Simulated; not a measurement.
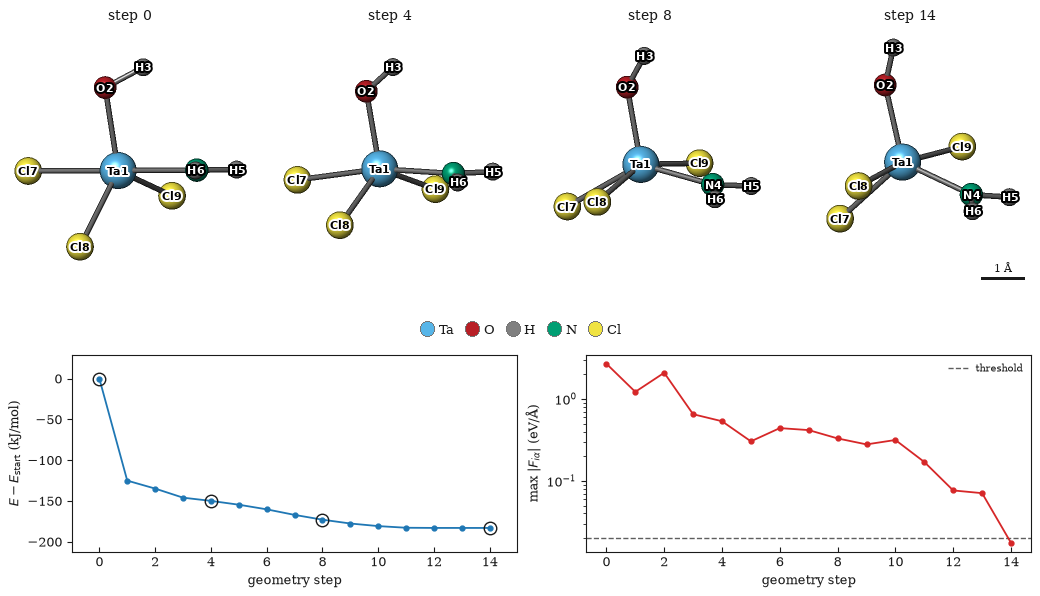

Frames of a relaxation of TaNH3OCl3, marked on the history of the run. A ball-and-stick model, seen at a tilt.

The run prepares the start of a later molecular dynamics calculation, from a guessed geometry.

These are results of RKS BHLYP-D4/def2-SVP, not measurements. (no spin polarisation; force threshold 0.02 eV/Å; at most 40 steps)

Question: Describe the path.

Answer: The atom that moves furthest after the best rigid fit is Cl8 (1.56 Å). Largest moves by element: Cl 1.56 Å, H 1.03 Å, N 0.64 Å, O 0.25 Å, Ta 0.23 Å. Among the contacts that change: Ta1–N4 2.160 → 1.958 Å, Ta1–O2 2.020 → 1.857 Å, Ta1–Cl7 2.470 → 2.318 Å, Ta1–Cl8 2.470 → 2.357 Å. Bond angles that change, for instance: N4–Ta1–Cl7 180.0° → 121.1°, Cl8–Ta1–Cl9 120.0° → 169.0°, Ta1–O2–H3 109.5° → 151.6°. Among other motions, groups turn about Ta1–O2 by about 35°. After 14 geometry steps the energy has fallen by 183.0 kJ/mol. Largest force component: 2.7 eV/Å at the start, 0.017 eV/Å at the end. From step 0 to 4: Cl8 moves most (0.55 Å), energy −149.8 kJ/mol. From step 4 to 8: Cl atoms move most (0.66 Å), energy −23.0 kJ/mol. From step 8 to 14: Cl atoms move most (0.42 Å), energy −10.1 kJ/mol.

A run of the BHLYP-D4/def2-SVP relaxation behind this (9 atoms in its input) needed 84 s on 2 threads of Arm Neoverse V2, with a peak memory of 0.36 GiB. Launch command: `dft run input.yaml --threads 2 --pin off --max-ram 3072MiB --backend cpu --events-out ev --progress --plain --runs-dir out`. The host was shared, and the program was a development build.
